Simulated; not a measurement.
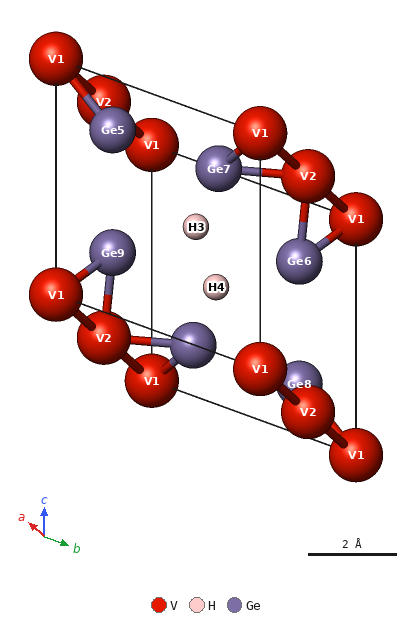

The structure as given in the input (ball-and-stick view of the reduced cell, seen at an oblique angle; atoms are numbered from 1 in the order of the input).

## VGe3H: single-point calculation (part 1 of 2)

The run: single-point calculation of VGe3H (10 atoms in the cell). Method and program: DFT with PBE, PAW plane waves, no spin polarisation.

The structure is a generated one, with these elements put on the sites of a known structure type; it need not be a known phase. It belongs to a series of runs on one base structure; here: semilocal partner. Figures and captions count atoms from 1; the log counts them from 0 in places.

What the program printed:
```
Warning: the atoms were moved onto the symmetric positions of the space group found under crystal.symmetry.tolerance 3.0e-4 (fractional; no operation is sought that the atoms, as they stand in a round, miss by more than twice it, and no atom is moved by as much as it), and the run uses the moved positions. Before a round's move an operation carried an atom to 5.37e-4 Å from where it should land, the largest such distance. Atom 2 (counting from 0) moved farthest, by 3.45e-4 Å; the longest move in fractions of the cell, of whichever atom, is 0.24 of the tolerance, in 1 round. To run the atoms as typed, lower crystal.symmetry.tolerance until the operations that they miss are no longer found, or set crystal.symmetry.detect: false (a key that needs symmetry detection or time reversal refuses this as the deck is read). The positions used, in the order of the run's atom list: position: [9.24959978401696e-19, -5.754572437056266e-17, 0.0]; position: [9.24959978401696e-19, -5.754572437056266e-17, 0.5]; position: [0.3333333333333333, 0.33333333333333326, 0.75]; position: [0.6666666666666667, 0.6666666666666666, 0.25]; position: [0.16, 0.15999999999999995, 0.25]; position: [0.8400000000000001, 0.31999999999999995, 0.75]; position: [0.6799999999999999, 0.15999999999999995, 0.25]; position: [0.8400000000000001, 0.84, 0.75]; position: [0.16, 0.6799999999999999, 0.25]; position: [0.32, 0.84, 0.75]; The lattice was moved too: crystal.lattice misses the space group found at crystal.symmetry.tolerance 3.0e-4 in a digit that the deck types, which is why this is a warning: making the lattice exact moves one of its numbers by a whole unit of that number's last typed decimal, or more. The operation that it misses by the most changes a squared length by the fraction 8.31e-7. The run uses the lattice that is a stretch of the typed one, with no rotation, onto the one that keeps every operation to a double's rounding (on a very oblique basis the stretch itself rounds by more); the deck's lattice vector that moved farthest moved by 1.43e-6 Å. To run the lattice as typed, set crystal.symmetry.tolerance under 8.31e-7, the least fraction by which an operation that the lattice misses changes a squared length (the same key also sets how far an atom may lie from its image, so lowering it can lose operations that the atoms keep only within it), or set crystal.symmetry.detect: false, as for the atoms. crystal.lattice made exact, in Å and degrees: [[2.984619283714452, 5.16951224064326, 0.0], [-2.984619283714452, 5.16951224064326, 0.0], [0.0, 0.0, 4.983566]]. Pasted over the deck's crystal.lattice, beside positions in fractional coordinates, it runs the same cell (given as lengths and angles, that cell in the form's own orientation, a rigid turn of the misfit's size from the one run here, for which a checkpoint.post_process_only pass over this run's state can be refused: where this run relaxes nothing, give such a pass this deck's own crystal.lattice, as typed; behind a relaxation, as crystal.lattice, the state's own cell, identity.cell in its checkpoint.json), and a matrix so pasted ends this notice, except on a very skew basis of the lattice, where the rounding of the pasted numbers themselves can read as a misfit: the cell is then moved again, and that move is told again. The lattice as run is in this notice's lattice.as_run_ang field (Run.prep()["deck_notices"] in Python, the deck_notice line of an events file, deck_notices of dft run --dry-run=json, or deck_notices in record.json in the deck's checkpoint.write directory).
Warning: checkpoint.read: basis.xc_grid differs: saved 1, current 2 (points along each axis for each point of the dense box; where the key is left out runs that use forces, runs that use the stress, dielectric runs by a finite field, finite-displacement phonons, runs of phonons.displacement_patterns under a GGA or a meta-GGA, phonons by method: dfpt, dielectric runs by the response, runs on support functions, runs on PAW files under a meta-GGA or a hybrid on one, runs at kind: all_electron or under a hybrid on a GGA, runs under a text's formulas of a gradient, and runs on PAW files that evaluate rPW86 or Becke's exchange or LYP's correlation can take a finer level, which can go by the root key accuracy; a number is taken as typed: the saved number, typed, holds this deck to the state's level, where the deck is accepted there); the SCF iterates at this deck's level from the saved density; a trajectory continued from that state goes on on another energy surface; basis.xc_grid: 1, typed and accepted, keeps it on the saved one
Engine: dft, aarch64-unknown-linux-gnu
Pseudopotentials: kind: paw
Pseudopotential: V, paw, valence charge 13, recommended cutoff 420 eV (normal), V.paw
Pseudopotential: H, paw, valence charge 1, recommended cutoff 420 eV (normal), H.paw
Pseudopotential: Ge, paw, valence charge 14, recommended cutoff 420 eV (normal), Ge.paw
Functional definition: PBE
  parameter kappa = 0.804
  parameter beta = 0.06672455060314922
  exchange = pbe_x(kappa = kappa, mu = beta*pi^2/3)
  correlation = pbe_c(beta = beta)
Crystal: 10 atoms, lattice volume = 153.783 Å³
Basis set: ecut = 420 eV, 2981 PW (Γ), exchange–correlation on 80×80×72 points (8 copies of the dense FFT grid, shifted against one another)
Bands: 68, of which v1, the nominal top of the filled ones, is band 56 counted from 1 (55 counted from 0)
Symmetry: 24 space group operations
Space group: P63/mmc (ITA 194), of the structure as read, at distance tolerance 1.6e-3 Å
k-points: 15 of 125
Non-local potential: V, projectors of the file, l = 0: 3, l = 1: 2, l = 2: 3, l = 3: 1
Non-local potential: H, projectors of the file, l = 0: 2, l = 1: 1
Non-local potential: Ge, projectors of the file, l = 0: 2, l = 1: 2, l = 2: 3, l = 3: 1
PAW form: soft (Blöchl's): semilocal exchange-correlation on the pseudo side does not see the compensation charge
PAW one-centre angular grid: V, 590 points (default); XC on 64 Gauss nodes
PAW one-centre angular grid: H, 110 points (default); XC on 64 Gauss nodes
PAW one-centre angular grid: Ge, 590 points (default); XC on 64 Gauss nodes
Initial density: read from a saved state, or passed on in memory by an earlier SCF of this step, an earlier step, the calling program or the single point that the run made first
Initial wavefunctions: pseudopotential atomic-orbital guess
Functional: x = pbe(κ = 0.804, μ = 0.2195149727645171), c = pbe(β = 0.06672455060314922)
iter 1 solved again at ethr=9.70e-7 eV; its pass at ethr=3.10e-3 eV (dr2=1.09e-3 eV) is discarded
SCF iter   1: F=—  HF=-31607.394661 eV  |F-HF|=—  |Δ(HF+E_count)|=         —  Δρ=1.11e-3  dr2=1.78e-3  ethr=9.70e-7  ⟨swp⟩=3.0  Hψ=5953  notcnv=0
eigensolver tolerance schedule calibrated: the retry pair's looser diagonalisation under-reported the residual by θ = 0.39 (0.11/decade); ethr = c·dr2/N_el runs at the constant in force after the calibration composes with the one it found (an armed cap, an earlier calibration), c = 8.1e-2
preconditioner: auto → Resta (q_TF=auto, 2.588 Å⁻¹)  ε∞=3.2  [insulator: Δε(μ)=0.030 eV  Ē_g=19.739 eV  σ=0.016 eV  W_gap=0.64  n_scr=46 (ndim 8)  ℏωp=29.3 eV  f_vac=0.000  D(μ)=6.84/eV (n_scr^D=70)  ε∞_Penn≈3.2]
SCF iter   2: F=—  HF=-31607.395747 eV  |F-HF|=—  |Δ(HF+E_count)|=   1.09e-3  S|Δr|=    0.00e0  Δρ=5.84e-4  dr2=4.42e-4  ethr=9.70e-7  ⟨swp⟩=2.0  Hψ=1195  notcnv=0
SCF iter   3: F=—  HF=-31607.396212 eV  |F-HF|=—  |Δ(HF+E_count)|=   4.66e-4  S|Δr|=    0.00e0  Δρ=8.54e-5  dr2=1.02e-5  ethr=3.17e-7  ⟨swp⟩=2.0  Hψ=1249  notcnv=0
SCF iter   4: F=—  HF=-31607.396322 eV  |F-HF|=—  |Δ(HF+E_count)|=   1.10e-4  S|Δr|=    0.00e0  Δρ=3.33e-5  dr2=1.33e-6  ethr=7.32e-9  ⟨swp⟩=2.0  Hψ=1742  notcnv=0
SCF iter   5: F=—  HF=-31607.396324 eV  |F-HF|=—  |Δ(HF+E_count)|=   1.08e-6  S|Δr|=    0.00e0  Δρ=1.18e-5  dr2=1.78e-7  ethr=9.57e-10  ⟨swp⟩=2.0  Hψ=1742  notcnv=0
SCF iter   6: F=-31607.396324 eV  HF=-31607.396324 eV  |F-HF|=1.58e-9  |Δ(HF+E_count)|=   2.11e-7  S|Δr|=    0.00e0  Δρ=1.98e-6  dr2=5.68e-9  ethr=7.19e-11  ⟨swp⟩=7.6  Hψ=5380  notcnv=0
SCF 1 converged in 6 iterations: F = -31607.396324 eV  dr2 = 5.68e-9
  greatest PAW one-centre occupation: 1.001 electrons in one spin orbital (limit 2), on the V atom at site 1 (counted from 0), in its partial waves of l = 1
```

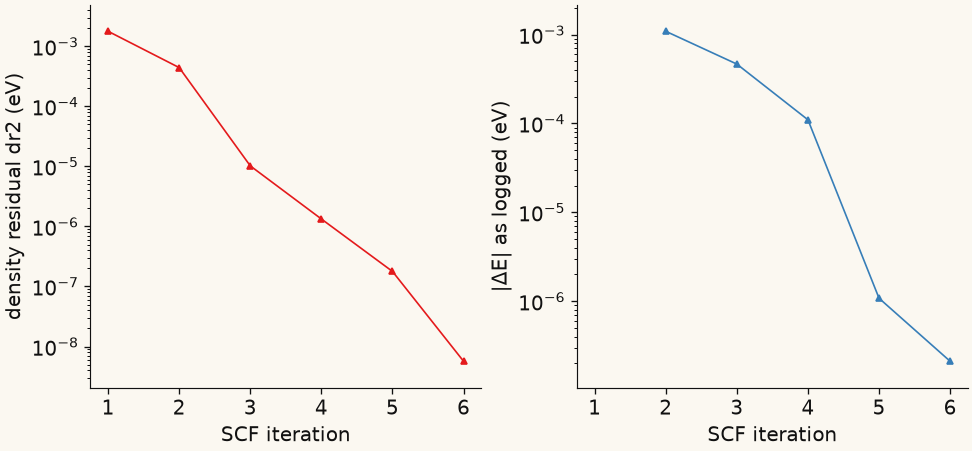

Convergence of the self-consistent field: density residual dr2 and size of the energy change against the SCF iteration. The residual falls at every step.

```
NSCF: frozen V_eff on 71 k-points
SCF converged after 6 iterations
Stability not checked: this state was not tested for a lower state beside it, because cold or Methfessel-Paxton smearing, or corrected tetrahedra, fill the levels in a way that the test cannot read (fill_not_monotonic; see scf.lower_state_search)
Free energy (F): -31607.396324 eV
Harris-Foulkes:  -31607.396324 eV  (|F-HF|=1.58e-9)
Internal energy: -31607.396882 eV  (E = F + TS)
E sigma→0 (E₀):  -31607.396510 eV
Entropy (-TS):   0.000558 eV (0.056 meV/atom)
Fermi energy:    10.059434 eV
--- Per-component energies (eV) ---
  E_band       = -1192.662030
  E_kinetic    = 1417.392886
  E_local      = -20279.732531  (includes V_loc(G=0)·N_el)
  E_nonlocal   = 2431.195921
  E_hartree    = 9134.279264
  E_xc         = -745.934924
  E_vxc        = -759.479178  (∫ρ·V_xc dr)
  E_paw        = -14346.183734  (= ΣΔE_a)
  E_vpaw       = -2270.598030  (= ΣTr[D̂ρ^β])
  E_aug_tail   = 0.000492  (compensation charges beyond the density's cutoff)
  E_ewald      = -9218.414255
  E_smearing   = 0.000558  (= −TS)
  E_closure    = 0.000000  (closes the sum)
  Σ components = -31607.396324   (vs F -31607.396324, Δ=0.00e0)
--- Forces (eV/Å), atoms counted from 1 ---
  atom   1  V      0.00000000     0.00000000    -0.00000000
  atom   2  V     -0.00000000     0.00000000     0.00000000
  atom   3  H      0.00000000     0.00000000     0.00000000
  atom   4  H      0.00000000    -0.00000000     0.00000000
  atom   5  Ge     0.00000000    10.10033728     0.00000000
  atom   6  Ge    -8.74714867     5.05016864     0.00000000
  atom   7  Ge    -8.74714867    -5.05016864     0.00000000
  atom   8  Ge     0.00000000   -10.10033728     0.00000000
  atom   9  Ge     8.74714867    -5.05016864     0.00000000
  atom  10  Ge     8.74714867     5.05016864     0.00000000
  max |Σ_I F_I| component: 5.33e-15 eV/Å
--- Stress (GPa, compression-positive) ---
       44.313435       0.000000       0.000000
        0.000000      44.313435       0.000000
        0.000000       0.000000      56.218633
  P = ⅓ Tr σ = 48.2818 GPa (482.818 kbar)
--- Band table (eV; the first three rows and the last of 15) ---
  k-point 0: bands = ["-52.8609", "-52.6932", "-27.6890", "-27.0895", "-27.0895", "-26.9393", "-26.9393", "-26.5264", "-14.5704", "-14.5507", "-14.5507", "-14.4993", "-14.4993", "-14.4957", "-14.4957", "-14.4948", "-14.4759", "-14.4759", "-14.4433", "-14.4408", "-14.4408", "-14.4300", "-14.4300", "-14.4283", "-14.4064", "-14.4011", "-14.4002", "-14.3932", "-14.3843", "-14.3704", "-14.3704", "-14.3683", "-14.3683", "-14.3611", "-14.3611", "-14.3474", "-14.3474", "-14.3348", "-1.8154", "2.5055", "2.5055", "2.6289", "2.6289", "2.7562", "4.7829", "5.5507", "5.5507", "5.6136", "7.1517", "8.6811", "8.6811", "9.0838", "9.8156", "9.8156", "9.8808", "10.2881", "10.2881", "10.6919", "10.8592", "10.8592", "11.7991", "11.7991", "13.4270", "13.4399", "13.4399", "13.9730", "14.2969", "15.7816"]
```

Timing: the run behind this (10 atoms in its input) took 2.7 min on one thread (processor not recorded). The program was a development build.
